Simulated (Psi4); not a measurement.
**C3H8S2 (SMILES CCSSC) at PBE/cc-pVDZ**

What is the vertical ionisation energy of C3H8S2 at PBE/cc-pVDZ? 

Program for the calculation: Psi4 1.11.

1 further run of the same task is left out (set aside as unsound or not needed).

## (1) The system as given

The species is C3H8S2 (13 atoms), meant as a singlet with charge 0. As SMILES, `CCSSC`. The shape is that of a PBE0-D4/def2-TZVP optimisation. This is one conformer, not always the lowest.

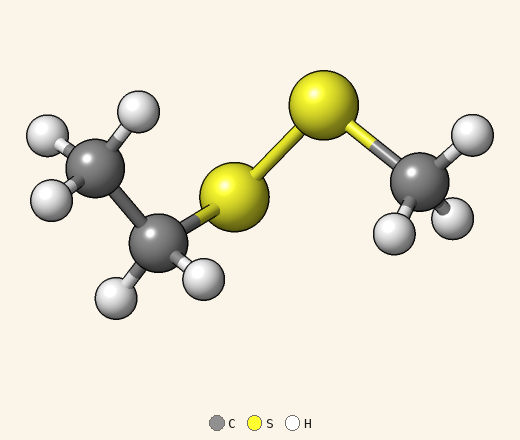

The structure, seen from a chosen angle (carbon grey, sulfur yellow, hydrogen white).

## (2) A single-point energy at PBE/cc-pVDZ

calc.py

```python
import psi4

psi4.set_memory(1600000000)
psi4.set_num_threads(1)
psi4.set_output_file('run.log', False)

mol = psi4.geometry("""
0 1
C     -0.754600    -1.111400     1.596000
C      0.476600    -1.029400     0.722400
S      0.129800    -1.112800    -1.058200
S     -0.933400     0.575000    -1.424800
C      0.348000     1.811000    -1.723300
H     -1.434300    -0.285200     1.378000
H     -1.291200    -2.047100     1.428500
H     -0.479000    -1.054000     2.652700
H      1.143700    -1.881700     0.888600
H      1.055200    -0.124700     0.922000
H     -0.173100     2.734700    -1.985900
H      0.986200     1.506900    -2.551900
H      0.946500     1.983900    -0.829200
symmetry c1
no_reorient
no_com
""")

psi4.set_options({
    'basis': 'cc-pVDZ',
    'puream': True,
    'e_convergence': 1e-09,
    'd_convergence': 1e-08,
    'scf_type': 'pk',
    'dft_radial_points': 99,
    'dft_spherical_points': 590,
})

E = psi4.energy('pbe')
print(f'pbe energy: {E:.10f} Eh')
for k, v in sorted(psi4.core.scalar_variables().items()):
    print(f'{k:45s} {v:18.10f}')
```

The run is started by

```bash
python calc.py
```

run.log:

```text
[...]
  Running in c1 symmetry.
[...]
  Nuclear repulsion =  299.650437936266201
[...]
  Multiplicity = 1
[...]
  Nalpha       = 29
  Nbeta        = 29
[...]
    Number of basis functions: 118
[...]
   @RKS iter   1:  -914.41582758427364    1.67293e-01   8.85049e-03 ADIIS/DIIS
[...]
   @RKS iter  13:  -915.01066145037930   -1.12550e-11   6.84500e-09 DIIS
[...]
    Orbital Energies [Eh]
    ---------------------
    Doubly Occupied:
       1A    -88.073249     2A    -88.069999     3A     -9.924526
       4A     -9.919677     5A     -9.890743     6A     -7.684719
       7A     -7.681734     8A     -5.709259     9A     -5.706326
      10A     -5.704132    11A     -5.700982    12A     -5.695779
      13A     -5.692883    14A     -0.758432    15A     -0.705469
      16A     -0.639755    17A     -0.575831    18A     -0.511195
      19A     -0.418423    20A     -0.399000    21A     -0.381816
      22A     -0.376348    23A     -0.365406    24A     -0.333559
      25A     -0.319387    26A     -0.301234    27A     -0.277757
      28A     -0.203399    29A     -0.197264
[...]
  @RKS Final Energy:  -915.01066145037930
   => Energetics <=
    Nuclear Repulsion Energy =            299.6504379362662007
    One-Electron Energy =               -1855.1029108345346685
    Two-Electron Energy =                 710.6074729284468958
    DFT Exchange-Correlation Energy =     -70.1656614805576311
    Empirical Dispersion Energy =           0.0000000000000000
    VV10 Nonlocal Energy =                  0.0000000000000000
    Total Energy =                       -915.0106614503793026
[...]
 Multipole Moments:
 ------------------------------------------------------------------------------------
     Multipole            Electronic (a.u.)      Nuclear  (a.u.)        Total (a.u.)
 ------------------------------------------------------------------------------------
 L = 1.  Multiply by 2.5417464519 to convert [e a0] to [Debye]
 Dipole X            :         22.5449775          -22.0788042            0.4661734
 Dipole Y            :         18.8296184          -18.4263415            0.4032769
 Dipole Z            :         65.2119683          -64.7318125            0.4801557
 Magnitude           :                                                    0.7813446
[...]
```

On the terminal:

```text
pbe energy: -915.0106614504 Eh
CURRENT ENERGY                                   -915.0106614504
CURRENT REFERENCE ENERGY                         -915.0106614504
DD SOLVATION ENERGY                                 0.0000000000
DFT FUNCTIONAL TOTAL ENERGY                      -915.0106614504
DFT TOTAL ENERGY                                 -915.0106614504
DFT VV10 ENERGY                                     0.0000000000
DFT XC ENERGY                                     -70.1656614806
GRID ELECTRONS ALPHA                               29.0000015486
GRID ELECTRONS BETA                                29.0000015486
GRID ELECTRONS TOTAL                               58.0000030971
NUCLEAR REPULSION ENERGY                          299.6504379363
ONE-ELECTRON ENERGY                             -1855.1029108345
PCM POLARIZATION ENERGY                             0.0000000000
PE ENERGY                                           0.0000000000
SCF ITERATION ENERGY                             -915.0106614504
SCF ITERATIONS                                     13.0000000000
SCF TOTAL ENERGY                                 -915.0106614504
TWO-ELECTRON ENERGY                               710.6074729284
XC GRID RADIAL POINTS                              99.0000000000
XC GRID SPHERICAL POINTS                          590.0000000000
XC GRID TOTAL POINTS                           707435.0000000000
```

Wall time 65 s (1 thread of Intel Xeon Platinum 8488C (Sapphire Rapids), shared host); peak memory 0.85 GiB.

## (3) The doublet cation, same level

calc.inp

```
memory 1.6 GB

molecule system {
  1 2
  C     -1.42598733    -2.10024161     3.01600289
  C      0.90064347    -1.94528407     1.36513815
  S      0.24528645    -2.10288723    -1.99970819
  S     -1.76387036     1.08659252    -2.69248178
  C      0.65762469     3.42229401    -3.25656503
  H     -2.71043418    -0.53894989     2.60404260
  H     -2.44001437    -3.86845835     2.69947377
  H     -0.90517881    -1.99177134     5.01287649
  H      2.16127977    -3.55589765     1.67921063
  H      1.99403901    -0.23564885     1.74232749
  H     -0.32711159     5.16783403    -3.75280711
  H      1.86364790     2.84762830    -4.82239210
  H      1.78862578     3.74902766    -1.56696090
  units au
  symmetry c1
}

set globals {
  basis                cc-pVDZ
  reference            uks
  puream               true
  e_convergence        1e-09
  d_convergence        1e-08
  scf_type             pk
  dft_radial_points    99
  dft_spherical_points 590
  maxiter              100
}

e_tot, wfn = energy('pbe', return_wfn=True)
```

The run is started by

```bash
psi4 -n 1 calc.inp calc.out
```

calc.out:

```text
[...]
  Running in c1 symmetry.
[...]
  Nuclear repulsion =  299.650438285606810
[...]
  Multiplicity = 2
[...]
  Nalpha       = 29
  Nbeta        = 28
[...]
    Number of basis functions: 118
[...]
   @UKS iter   1:  -914.12502928537401    4.58091e-01   8.70300e-03 ADIIS/DIIS
[...]
   @UKS iter  18:  -914.70189252280670   -1.81899e-12   2.93986e-09 DIIS
[...]
   @S^2 Observed:                7.515673861E-01
[...]
    Orbital Energies [Eh]
    ---------------------
    Alpha Occupied:
       1A    -88.333713     2A    -88.329603     3A    -10.128640
       4A    -10.124292     5A    -10.069351     6A     -7.944159
       7A     -7.940429     8A     -5.966926     9A     -5.963360
      10A     -5.963297    11A     -5.959892    12A     -5.958780
      13A     -5.954631    14A     -0.999152    15A     -0.918660
      16A     -0.848836    17A     -0.783332    18A     -0.722044
      19A     -0.623418    20A     -0.606894    21A     -0.584225
      22A     -0.580354    23A     -0.572806    24A     -0.536421
      25A     -0.516832    26A     -0.500424    27A     -0.486098
      28A     -0.446607    29A     -0.442423
    Alpha Virtual:
[...]
  @UKS Final Energy:  -914.70189252280670
   => Energetics <=
    Nuclear Repulsion Energy =            299.6504382856068105
    One-Electron Energy =               -1842.1025896993260176
    Two-Electron Energy =                 697.5920154029463447
    DFT Exchange-Correlation Energy =     -69.8417565120339390
    Empirical Dispersion Energy =           0.0000000000000000
    VV10 Nonlocal Energy =                  0.0000000000000000
    Total Energy =                       -914.7018925228067019
[...]
 Multipole Moments:
 ------------------------------------------------------------------------------------
     Multipole            Electronic (a.u.)      Nuclear  (a.u.)        Total (a.u.)
 ------------------------------------------------------------------------------------
 L = 1.  Multiply by 2.5417464519 to convert [e a0] to [Debye]
 Dipole X            :         -1.7695478            2.3703750            0.6008272
 Dipole Y            :         -1.5591842            2.1869401            0.6277558
 Dipole Z            :         -6.3320739            6.6360677            0.3039938
 Magnitude           :                                                    0.9205883
[...]
```

Run time: 1.9 min. Hardware: 1 thread of Intel Xeon Platinum 8488C (Sapphire Rapids), shared host; peak memory 0.85 GiB.

## (4) What came out

At PBE/cc-pVDZ:

| quantity | value |
| --- | --- |
| singlet C3H8S2: total energy | -915.01066 Eh |
| singlet C3H8S2: dipole moment | 1.99 D |
| singlet C3H8S2: HOMO energy | -5.37 eV |
| singlet C3H8S2: LUMO energy | -0.83 eV |
| singlet C3H8S2: HOMO–LUMO gap | 4.54 eV |
| doublet cation: total energy | -914.70189 Eh |
| doublet cation: HOMO energy (highest over α and β) | -11.59 eV |
| doublet cation: LUMO energy (lowest over α and β) | -11.41 eV |
| doublet cation: ⟨S²⟩ | 0.752 |
| vertical ionisation energy (to the doublet cation) | 8.402 eV |

**Reading.** Removing an electron at fixed nuclei costs 8.40 eV (811 kJ/mol). The negative HOMO energy of the first species, 5.37 eV, lies 3.03 eV below that difference.
